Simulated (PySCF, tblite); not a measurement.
# C2H radical: changes of charge, EPR parameters, NMR shifts, electronic excitations, part 2 of 4

tblite 0.8.0 and PySCF 2.14.0. Atoms count from 0. The steps go on from the part before.

## (10) Single point (C2H radical): PBE0-D3(BJ)/ma-def2-TZVP in acetonitrile

Geometry: GFN2-xTB.

The job: settings as JSON, then the geometry in Å.

```
{"job": {"kind": "sp", "xc": "PBE0", "basis": "ma-def2-TZVP", "d3": "d3bj", "grid": 2, "solvent": "acetonitrile"}, "charge": 0, "multiplicity": 2}
C      1.146912     0.239797    -0.012510
C     -0.036334     0.096336    -0.007996
H     -1.087617    -0.030803    -0.004601
```

What it wrote:

```text
final grid: 27792 points
cycle   1  E = -76.4326251746  dE =  3.502e-02  |g| = 4.314e-01  |ddm| = 4.717e-01
cycle   2  E = -76.2111016113  dE =  2.215e-01  |g| = 8.034e-01  |ddm| = 6.748e-01
cycle   3  E = -76.5386196850  dE = -3.275e-01  |g| = 5.191e-02  |ddm| = 4.288e-01
cycle   4  E = -76.5399385461  dE = -1.319e-03  |g| = 1.967e-02  |ddm| = 4.657e-02
cycle   5  E = -76.5402497640  dE = -3.112e-04  |g| = 5.280e-03  |ddm| = 1.702e-02
cycle   6  E = -76.5403444011  dE = -9.464e-05  |g| = 2.980e-03  |ddm| = 1.249e-02
cycle   7  E = -76.5403935572  dE = -4.916e-05  |g| = 6.573e-04  |ddm| = 1.408e-02
cycle   8  E = -76.5403951187  dE = -1.562e-06  |g| = 7.985e-05  |ddm| = 2.556e-03
cycle   9  E = -76.5403951294  dE = -1.066e-08  |g| = 1.685e-05  |ddm| = 2.225e-04
cycle  10  E = -76.5403951298  dE = -3.830e-10  |g| = 3.980e-06  |ddm| = 3.250e-05
converged SCF energy = -76.5403951298
```

Run time: 2 s. Hardware: 1 thread of Intel Xeon Platinum 8488C, shared host.

## (11) Single point (C₂H+, [C+]#C): PBE0-D3(BJ)/ma-def2-TZVP in acetonitrile

Geometry: GFN2-xTB.

The job: settings as JSON, then the geometry in Å.

```
{"job": {"kind": "sp", "xc": "PBE0", "basis": "ma-def2-TZVP", "d3": "d3bj", "grid": 2, "solvent": "acetonitrile"}, "charge": 1, "multiplicity": 1}
C      1.161558     0.239931    -0.025374
C     -0.003366     0.097812    -0.016604
H     -1.112269    -0.037489    -0.008236
```

What it wrote:

```text
final grid: 27792 points
cycle   1  E = -76.1138778938  dE = -2.526e-05  |g| = 2.622e-02  |ddm| = 1.380e-01
cycle   2  E = -76.1132366023  dE =  6.413e-04  |g| = 5.628e-02  |ddm| = 4.343e-02
cycle   3  E = -76.1140507070  dE = -8.141e-04  |g| = 8.227e-04  |ddm| = 2.897e-02
cycle   4  E = -76.1140508884  dE = -1.814e-07  |g| = 2.228e-04  |ddm| = 7.293e-04
cycle   5  E = -76.1140509011  dE = -1.273e-08  |g| = 2.845e-05  |ddm| = 2.697e-04
cycle   6  E = -76.1140509020  dE = -8.210e-10  |g| = 1.288e-05  |ddm| = 7.784e-05
converged SCF energy = -76.1140509020
```

Run time: 0.71 s. Hardware: 1 thread of Intel Xeon Platinum 8488C, shared host.

## (12) Single point (C₂H+ (triplet)): PBE0-D3(BJ)/ma-def2-TZVP

Geometry: GFN2-xTB, that of another charge or spin state.

The job: settings as JSON, then the geometry in Å.

```
{"job": {"kind": "sp", "xc": "PBE0", "basis": "ma-def2-TZVP", "d3": "d3bj", "grid": 2}, "charge": 1, "multiplicity": 3}
C      1.146912     0.239797    -0.012510
C     -0.036334     0.096336    -0.007996
H     -1.087617    -0.030803    -0.004601
```

What it wrote:

```text
coarse grid: 2792 points
cycle   1  E = -76.0736424771  dE =  6.353e-01  |g| = 2.216e-01  |ddm| = 1.096e+00
cycle   2  E = -76.0938559780  dE = -2.021e-02  |g| = 1.963e-01  |ddm| = 4.154e-01
cycle   3  E = -76.1103798704  dE = -1.652e-02  |g| = 8.829e-02  |ddm| = 1.622e-01
cycle   4  E = -76.1144577729  dE = -4.078e-03  |g| = 1.756e-02  |ddm| = 6.619e-02
cycle   5  E = -76.1147478293  dE = -2.901e-04  |g| = 5.215e-03  |ddm| = 1.606e-02
cycle   6  E = -76.1148265984  dE = -7.877e-05  |g| = 2.729e-03  |ddm| = 9.936e-03
cycle   7  E = -76.1148584773  dE = -3.188e-05  |g| = 7.375e-04  |ddm| = 9.108e-03
cycle   8  E = -76.1148605526  dE = -2.075e-06  |g| = 1.334e-04  |ddm| = 2.623e-03
final grid: 27792 points
cycle   9  E = -76.1113572084  dE = -1.051e-05  |g| = 1.435e-03  |ddm| = 2.004e-02
cycle  10  E = -76.1113565653  dE =  6.431e-07  |g| = 1.756e-03  |ddm| = 1.884e-03
cycle  11  E = -76.1113580484  dE = -1.483e-06  |g| = 3.423e-04  |ddm| = 1.147e-03
cycle  12  E = -76.1113581131  dE = -6.467e-08  |g| = 4.085e-05  |ddm| = 2.516e-04
cycle  13  E = -76.1113581140  dE = -9.646e-10  |g| = 6.765e-06  |ddm| = 3.809e-05
converged SCF energy = -76.1113581140
```

Wall time 1.6 s (1 thread of Intel Xeon Platinum 8488C, shared host).

## (13) Geometry optimisation with GFN2-xTB

This step treats C₂H+ (triplet).

The job: settings as JSON, then the geometry in Å.

```
{"job": {"kind": "relax", "xc": "GFN2-xTB", "basis": "xTB"}, "charge": 1, "multiplicity": 3}
C      1.163200     0.233700    -0.017800
C     -0.047100     0.105000    -0.031000
H     -1.070200    -0.038400    -0.001400
```

What it wrote:

```text
step      E/eV     max force
  0    -106.61744    2.540
  1    -106.71089    0.883
  2    -106.71719    1.299
  3    -106.72441    0.266
  4    -106.72510    0.087
  5    -106.72529    0.076
  6    -106.72586    0.101
  7    -106.72604    0.057
  8    -106.72606    0.012
  9    -106.72606    0.001
```

The steps of the relaxation:

```csv
step,energy from step 0 (eV),largest force (eV/Å)
0,0.0000,2.5400
1,-0.0935,0.8833
2,-0.0998,1.2995
3,-0.1070,0.2662
4,-0.1077,0.0866
5,-0.1078,0.0765
6,-0.1084,0.1008
7,-0.1086,0.0566
8,-0.1086,0.0120
9,-0.1086,0.0010
```

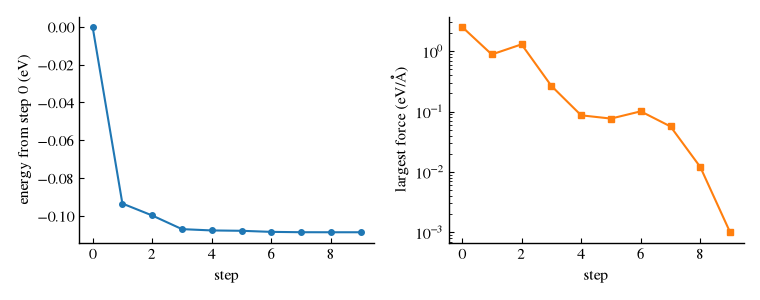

Energy and largest force along the relaxation.

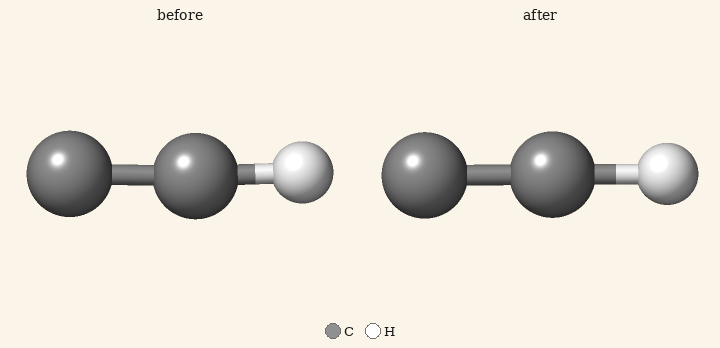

Before and after, at one scale.

Distances of close pairs at the start and the end, largest changes first:

```csv
bond,before (Å),after (Å),change (Å)
C1–H2,1.034,1.111,+0.077
C0–C1,1.217,1.236,+0.018
```

The end geometry stands in the next job.

## (14) Harmonic vibrations with GFN2-xTB

The job: settings as JSON, then the geometry in Å.

```
{"job": {"kind": "ir", "xc": "GFN2-xTB", "basis": "xTB"}, "charge": 1, "multiplicity": 3}
C      1.200489     0.244338    -0.025264
C     -0.025972     0.095016    -0.016389
H     -1.128595    -0.039100    -0.008561
```

What it wrote:

```text
mode    cm-1     km/mol
  1     619.1     85.73
  2     619.2     85.73
  3    1958.6      7.49
  4    2723.5    631.02
ZPE 35.412  H(298)-E 44.876  G(298)-E -18.187 kJ/mol  S 211.52 J/(mol K)
```

Which atoms move in the most intense modes:

```csv
cm⁻¹,km/mol,atoms
619,85.7,"H2 73 %, C1 22 %"
619,85.7,"H2 73 %, C1 22 %"
1959,7.5,"C0 50 %, C1 37 %, H2 13 %"
2724,631.0,"H2 83 %, C1 15 %"
```

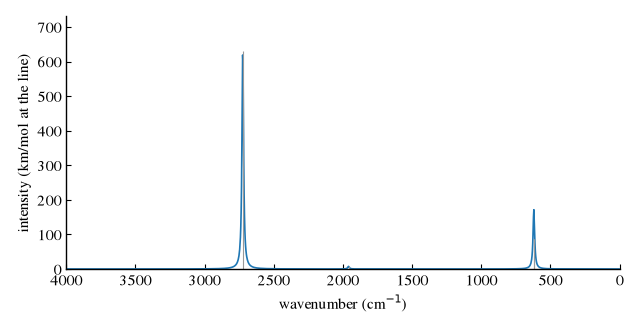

The infrared spectrum from these modes, unscaled. Lines are broadened to a width of 14 cm⁻¹ (Lorentzian).

## (15) Single point (C₂H radical): PBE0-D3(BJ)/ma-def2-TZVP

Geometry: GFN2-xTB, that of another charge or spin state.

The job: settings as JSON, then the geometry in Å.

```
{"job": {"kind": "sp", "xc": "PBE0", "basis": "ma-def2-TZVP", "d3": "d3bj", "grid": 2}, "charge": 0, "multiplicity": 2}
C      1.200489     0.244338    -0.025264
C     -0.025972     0.095016    -0.016389
H     -1.128595    -0.039100    -0.008561
```

What it wrote:

```text
coarse grid: 2792 points
cycle   1  E = -76.5095051082  dE =  1.165e-01  |g| = 2.147e-01  |ddm| = 1.051e+00
cycle   2  E = -76.4890392226  dE =  2.047e-02  |g| = 3.004e-01  |ddm| = 3.721e-01
cycle   3  E = -76.5294066455  dE = -4.037e-02  |g| = 1.109e-01  |ddm| = 1.919e-01
cycle   4  E = -76.5362480506  dE = -6.841e-03  |g| = 1.836e-02  |ddm| = 6.665e-02
cycle   5  E = -76.5367190376  dE = -4.710e-04  |g| = 7.514e-03  |ddm| = 2.295e-02
cycle   6  E = -76.5369274735  dE = -2.084e-04  |g| = 4.790e-03  |ddm| = 1.571e-02
cycle   7  E = -76.5370822408  dE = -1.548e-04  |g| = 1.035e-03  |ddm| = 2.555e-02
cycle   8  E = -76.5370877712  dE = -5.530e-06  |g| = 2.189e-04  |ddm| = 5.181e-03
final grid: 27792 points
cycle   9  E = -76.5335898085  dE = -8.542e-06  |g| = 1.677e-03  |ddm| = 1.444e-02
cycle  10  E = -76.5335895030  dE =  3.055e-07  |g| = 1.855e-03  |ddm| = 2.068e-03
cycle  11  E = -76.5335908985  dE = -1.396e-06  |g| = 7.930e-04  |ddm| = 1.235e-03
cycle  12  E = -76.5335912402  dE = -3.417e-07  |g| = 9.773e-05  |ddm| = 4.592e-04
cycle  13  E = -76.5335912575  dE = -1.725e-08  |g| = 4.426e-05  |ddm| = 1.699e-04
cycle  14  E = -76.5335912739  dE = -1.636e-08  |g| = 3.489e-05  |ddm| = 2.273e-04
cycle  15  E = -76.5335913011  dE = -2.720e-08  |g| = 1.342e-05  |ddm| = 6.335e-04
cycle  16  E = -76.5335913049  dE = -3.798e-09  |g| = 5.369e-06  |ddm| = 2.818e-04
converged SCF energy = -76.5335913049
```

It took 1.9 s on 1 thread of Intel Xeon Platinum 8488C, shared host.

## (16) Single point (C2H+ (triplet)): PBE0-D3(BJ)/ma-def2-TZVP

Geometry: GFN2-xTB.

The job: settings as JSON, then the geometry in Å.

```
{"job": {"kind": "sp", "xc": "PBE0", "basis": "ma-def2-TZVP", "d3": "d3bj", "grid": 2}, "charge": 1, "multiplicity": 3}
C      1.200489     0.244338    -0.025264
C     -0.025972     0.095016    -0.016389
H     -1.128595    -0.039100    -0.008561
```

What it wrote:

```text
coarse grid: 2792 points
cycle   1  E = -76.0748443320  dE =  5.511e-01  |g| = 2.284e-01  |ddm| = 1.046e+00
cycle   2  E = -76.0996005819  dE = -2.476e-02  |g| = 1.924e-01  |ddm| = 4.115e-01
cycle   3  E = -76.1140787873  dE = -1.448e-02  |g| = 1.040e-01  |ddm| = 1.649e-01
cycle   4  E = -76.1198340063  dE = -5.755e-03  |g| = 2.040e-02  |ddm| = 7.388e-02
cycle   5  E = -76.1202424497  dE = -4.084e-04  |g| = 6.032e-03  |ddm| = 1.899e-02
cycle   6  E = -76.1203585226  dE = -1.161e-04  |g| = 3.403e-03  |ddm| = 1.207e-02
cycle   7  E = -76.1204163615  dE = -5.784e-05  |g| = 1.054e-03  |ddm| = 1.268e-02
cycle   8  E = -76.1204215175  dE = -5.156e-06  |g| = 2.083e-04  |ddm| = 4.380e-03
final grid: 27792 points
cycle   9  E = -76.1168581044  dE = -8.382e-06  |g| = 1.406e-03  |ddm| = 1.461e-02
cycle  10  E = -76.1168570621  dE =  1.042e-06  |g| = 1.942e-03  |ddm| = 1.841e-03
cycle  11  E = -76.1168589484  dE = -1.886e-06  |g| = 3.421e-04  |ddm| = 1.237e-03
cycle  12  E = -76.1168590151  dE = -6.674e-08  |g| = 4.538e-05  |ddm| = 2.517e-04
cycle  13  E = -76.1168590171  dE = -2.005e-09  |g| = 1.409e-05  |ddm| = 5.085e-05
converged SCF energy = -76.1168590171
```

Wall time 1.7 s (1 thread of Intel Xeon Platinum 8488C, shared host).

## (17) Single point (C2H+ (triplet)): PBE0-D3(BJ)/ma-def2-TZVP in acetonitrile

Geometry: GFN2-xTB.

The job: settings as JSON, then the geometry in Å.

```
{"job": {"kind": "sp", "xc": "PBE0", "basis": "ma-def2-TZVP", "d3": "d3bj", "grid": 2, "solvent": "acetonitrile"}, "charge": 1, "multiplicity": 3}
C      1.200489     0.244338    -0.025264
C     -0.025972     0.095016    -0.016389
H     -1.128595    -0.039100    -0.008561
```

What it wrote:

```text
final grid: 27792 points
cycle   1  E = -76.2292365615  dE = -1.205e-04  |g| = 1.299e-02  |ddm| = 6.417e-02
cycle   2  E = -76.2290939365  dE =  1.426e-04  |g| = 2.093e-02  |ddm| = 2.225e-02
cycle   3  E = -76.2293277815  dE = -2.338e-04  |g| = 4.544e-04  |ddm| = 1.243e-02
cycle   4  E = -76.2293278970  dE = -1.155e-07  |g| = 1.886e-04  |ddm| = 5.340e-04
cycle   5  E = -76.2293279190  dE = -2.208e-08  |g| = 4.388e-05  |ddm| = 2.023e-04
cycle   6  E = -76.2293279212  dE = -2.126e-09  |g| = 9.836e-06  |ddm| = 5.882e-05
converged SCF energy = -76.2293279212
```

It took 1.5 s on 1 thread of Intel Xeon Platinum 8488C, shared host.

## (18) Single point (C2H−): PBE0-D3(BJ)/ma-def2-TZVP

Geometry: GFN2-xTB, that of another charge or spin state.

The job: settings as JSON, then the geometry in Å.

```
{"job": {"kind": "sp", "xc": "PBE0", "basis": "ma-def2-TZVP", "d3": "d3bj", "grid": 2}, "charge": -1, "multiplicity": 1}
C      1.146912     0.239797    -0.012510
C     -0.036334     0.096336    -0.007996
H     -1.087617    -0.030803    -0.004601
```

What it wrote:

```text
coarse grid: 2792 points
cycle   1  E = -76.5309794208  dE =  1.780e-01  |g| = 5.665e-01  |ddm| = 1.529e+00
cycle   2  E = -76.2005715306  dE =  3.304e-01  |g| = 1.103e+00  |ddm| = 9.138e+01
cycle   3  E = -76.6370184434  dE = -4.364e-01  |g| = 1.461e-01  |ddm| = 9.095e+01
cycle   4  E = -76.6394202511  dE = -2.402e-03  |g| = 1.210e-01  |ddm| = 3.512e-01
cycle   5  E = -76.6430801204  dE = -3.660e-03  |g| = 5.909e-03  |ddm| = 1.167e-01
cycle   6  E = -76.6430915204  dE = -1.140e-05  |g| = 1.059e-03  |ddm| = 6.022e-02
cycle   7  E = -76.6430919382  dE = -4.178e-07  |g| = 6.895e-05  |ddm| = 1.119e-02
final grid: 27792 points
cycle   8  E = -76.6400924193  dE = -1.035e-05  |g| = 3.341e-03  |ddm| = 4.320e-02
cycle   9  E = -76.6400898447  dE =  2.575e-06  |g| = 4.423e-03  |ddm| = 2.956e-02
cycle  10  E = -76.6400956513  dE = -5.807e-06  |g| = 9.102e-04  |ddm| = 1.680e-02
cycle  11  E = -76.6400958416  dE = -1.903e-07  |g| = 2.700e-04  |ddm| = 1.471e-03
cycle  12  E = -76.6400958605  dE = -1.896e-08  |g| = 1.502e-05  |ddm| = 3.728e-04
cycle  13  E = -76.6400958606  dE = -7.125e-11  |g| = 1.956e-06  |ddm| = 1.092e-04
converged SCF energy = -76.6400958606
```

Wall time 1.1 s (1 thread of Intel Xeon Platinum 8488C, shared host).

## (19) Relaxing the molecule with GFN2-xTB

This step treats C₂H−, `[C-]#C`.

The job: settings as JSON, then the geometry in Å.

```
{"job": {"kind": "relax", "xc": "GFN2-xTB", "basis": "xTB"}, "charge": -1, "multiplicity": 1}
C      1.163200     0.233700    -0.017800
C     -0.047100     0.105000    -0.031000
H     -1.070200    -0.038400    -0.001400
```

What it wrote:

```text
step      E/eV     max force
  0    -130.26895    2.522
  1    -130.35376    1.043
  2    -130.35560    1.622
  3    -130.36957    0.118
  4    -130.36981    0.094
  5    -130.37050    0.135
  6    -130.37071    0.078
  7    -130.37075    0.016
  8    -130.37075    0.001
```

Along the way:

```csv
step,energy from step 0 (eV),largest force (eV/Å)
0,0.0000,2.5216
1,-0.0848,1.0429
2,-0.0867,1.6223
3,-0.1006,0.1181
4,-0.1009,0.0941
5,-0.1016,0.1349
6,-0.1018,0.0785
7,-0.1018,0.0161
8,-0.1018,0.0010
```

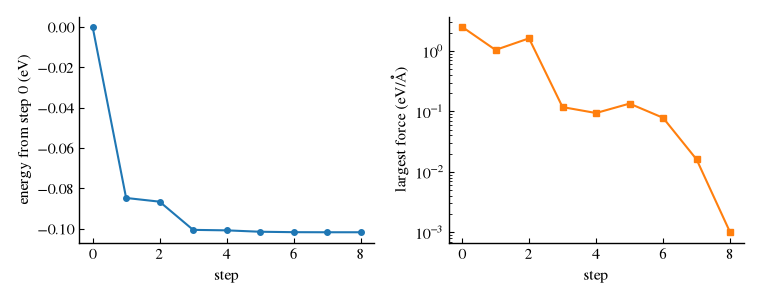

Energy and largest force along the relaxation.

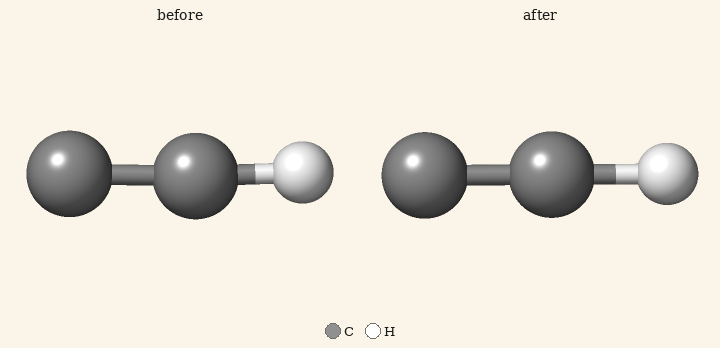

Before and after, at one scale.

Close pairs (by a distance rule), those that changed most:

```csv
bond,before (Å),after (Å),change (Å)
C1–H2,1.034,1.117,+0.083
C0–C1,1.217,1.226,+0.009
```

The end geometry stands in the next job.

(Continued in part 3 of 4.)
